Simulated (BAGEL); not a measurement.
**HF/def2-SVPD (density fitting with qzvpp-jkfit) run of MgNH2Cl (SMILES [NH2][Mg][Cl])**

What is the vertical ionisation energy of MgNH2Cl at HF/def2-SVPD (density fitting with qzvpp-jkfit)? 

The results are computed with BAGEL 1.2.2.

## 1. The molecule

MgNH2Cl has 5 atoms, charge 0, and is taken as a singlet. As SMILES, `[NH2][Mg][Cl]`. Geometry: relaxed at PBE0-D4/def2-TZVP.

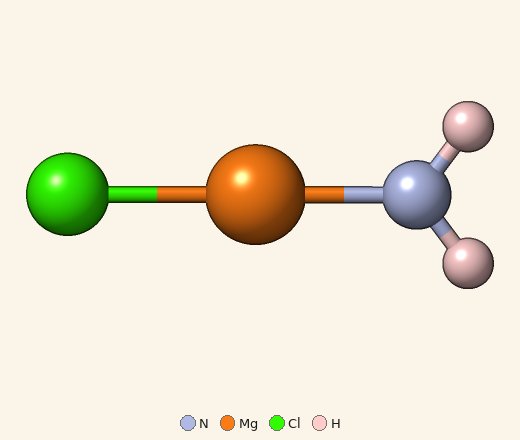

The structure, seen from a chosen angle (nitrogen light blue, magnesium orange, chlorine green, hydrogen pink).

## 2. The energy at HF/def2-SVPD (density fitting with qzvpp-jkfit)

File input.json:

```json
{ "bagel" : [

{
  "title" : "molecule",
  "basis" : "def2-svpd.json",
  "df_basis" : "qzvpp-jkfit",
  "angstrom" : true,
  "geometry" : [
    { "atom" : "N", "xyz" : [      -0.617700,       0.544600,      -0.444600 ] },
    { "atom" : "Mg", "xyz" : [       0.624500,      -0.561800,       0.418000 ] },
    { "atom" : "Cl", "xyz" : [       2.072300,      -1.850800,       1.423300 ] },
    { "atom" : "H", "xyz" : [      -0.787700,       1.519100,      -0.248100 ] },
    { "atom" : "H", "xyz" : [      -1.241500,       0.275300,      -1.190000 ] }
  ]
},

{
  "title" : "hf"
},

{
  "title" : "print",
  "file" : "orbitals.molden",
  "orbitals" : true
}

]}
```

The basis set def2-SVPD is read from a file made from the Basis Set Exchange's data (not shown).

Launch:

```
$ BAGEL_NUM_THREADS=1 BAGEL input.json > input.out
```

The program printed:

```text
* using 1 threads per process

  ===============================================================
  ===============================================================

  *** Geometry ***

  { "atom" : "N", "xyz" : [     -1.167284,      1.029145,     -0.840172 ] },
  { "atom" : "Mg", "xyz" : [      1.180134,     -1.061648,      0.789906 ] },
  { "atom" : "Cl", "xyz" : [      3.916079,     -3.497505,      2.689647 ] },
  { "atom" : "H", "xyz" : [     -1.488537,      2.870683,     -0.468841 ] },
  { "atom" : "H", "xyz" : [     -2.346095,      0.520242,     -2.248774 ] },

  Number of auxiliary basis functions:      353

  Since a DF basis is specified, we compute 2- and 3-index integrals:
    o Being stored without compression. Storage requirement is 0.020 GB

  Number of basis functions:       84
  Number of electrons      :       38

    * METHOD: MOLECULE                             0.11

  *** RHF ***

  === Nuclear Repulsion ===
   105.0391133466

      * DIIS with orbital gradients will be used.

  === RHF iteration (def2-svpd.json) ===
      0       -714.38166886          0.02271319           0.04
      1       -714.50894325          0.01591381           0.03
      2       -714.57814980          0.00127921           0.03
      3       -714.57921626          0.00046271           0.03
      4       -714.57936510          0.00011359           0.03
      5       -714.57937809          0.00002889           0.03
      6       -714.57937892          0.00000721           0.03
      7       -714.57937897          0.00000169           0.03
      8       -714.57937897          0.00000043           0.03
      9       -714.57937897          0.00000013           0.03
     10       -714.57937897          0.00000005           0.03
     11       -714.57937897          0.00000002           0.03
     12       -714.57937897          0.00000001           0.03
    * SCF iteration converged.

    * Permanent dipole moment:
           (    0.612424,    -0.544162,     0.424256) a.u.

    * METHOD: HF                                   0.54

    * METHOD: PRINT                                0.02

  ===============================================================
```

Run time: 0.8 s. Hardware: 1 thread of Arm Neoverse V1, shared host.

## 3. The doublet cation

File job.json:

```json
{ "bagel" : [

{
  "title" : "molecule",
  "basis" : "def2-svpd.json",
  "df_basis" : "qzvpp-jkfit",
  "angstrom" : true,
  "geometry" : [
    { "atom" : "N", "xyz" : [      -0.617700,       0.544600,      -0.444600 ] },
    { "atom" : "Mg", "xyz" : [       0.624500,      -0.561800,       0.418000 ] },
    { "atom" : "Cl", "xyz" : [       2.072300,      -1.850800,       1.423300 ] },
    { "atom" : "H", "xyz" : [      -0.787700,       1.519100,      -0.248100 ] },
    { "atom" : "H", "xyz" : [      -1.241500,       0.275300,      -1.190000 ] }
  ]
},

{ "title" : "uhf", "charge" : 1, "nopen" : 1 },

{ "title" : "print", "file" : "orbitals.molden", "orbitals" : true }

]}
```

The basis set def2-SVPD is read from a file made from the Basis Set Exchange's data (not shown).

Launch:

```
$ BAGEL_NUM_THREADS=1 BAGEL job.json > job.out
```

The program printed:

```text
* using 1 threads per process

  ===============================================================
  ===============================================================

  *** Geometry ***

  { "atom" : "N", "xyz" : [     -1.167284,      1.029145,     -0.840172 ] },
  { "atom" : "Mg", "xyz" : [      1.180134,     -1.061648,      0.789906 ] },
  { "atom" : "Cl", "xyz" : [      3.916079,     -3.497505,      2.689647 ] },
  { "atom" : "H", "xyz" : [     -1.488537,      2.870683,     -0.468841 ] },
  { "atom" : "H", "xyz" : [     -2.346095,      0.520242,     -2.248774 ] },

  Number of auxiliary basis functions:      353

  Since a DF basis is specified, we compute 2- and 3-index integrals:
    o Being stored without compression. Storage requirement is 0.020 GB

  Number of basis functions:       84
  Number of electrons      :       38

    * METHOD: MOLECULE                             0.11

  *** Open-shell HF ***

  === Nuclear Repulsion ===
   105.0391133466

      * DIIS with orbital gradients will be used.

  === UHF iteration (def2-svpd.json) ===
      0       -714.20159966          0.02281686           0.07
      1       -714.28351240          0.00810029           0.07
      2       -714.29283645          0.00295576           0.07
      3       -714.29434985          0.00062829           0.07
      4       -714.29451213          0.00011434           0.07
      5       -714.29453584          0.00003690           0.07
      6       -714.29454125          0.00001295           0.07
      7       -714.29454285          0.00000633           0.07
      8       -714.29454347          0.00000177           0.06
      9       -714.29454354          0.00000081           0.07
     10       -714.29454355          0.00000031           0.07
     11       -714.29454355          0.00000011           0.07
     12       -714.29454355          0.00000005           0.07
     13       -714.29454355          0.00000003           0.07
     14       -714.29454355          0.00000002           0.07
     15       -714.29454355          0.00000001           0.07
    * SCF iteration converged.

    * S^2 (UHF) is 0.7583

    * Permanent dipole moment:
           (    3.189107,    -2.838547,     2.213235) a.u.

    * METHOD: UHF                                  1.17

    * METHOD: PRINT                                0.02

  ===============================================================
```

Wall time 1.4 s (1 thread of Arm Neoverse V1, shared host).

## 4. Summary of results

At HF/def2-SVPD (density fitting with qzvpp-jkfit):

```
                                          quantity          value
                     singlet MgNH2Cl: total energy  -714.57938 Eh
                    singlet MgNH2Cl: dipole moment         2.34 D
                      singlet MgNH2Cl: HOMO energy      -10.07 eV
                      singlet MgNH2Cl: LUMO energy        0.69 eV
                    singlet MgNH2Cl: HOMO–LUMO gap       10.76 eV
                      doublet cation: total energy  -714.29454 Eh
                              doublet cation: ⟨S²⟩          0.758
vertical ionisation energy (to the doublet cation)       7.751 eV
```

Removing an electron at fixed nuclei costs 7.75 eV (748 kJ/mol). The negative HOMO energy of the first species, 10.07 eV, lies 2.32 eV above that difference.
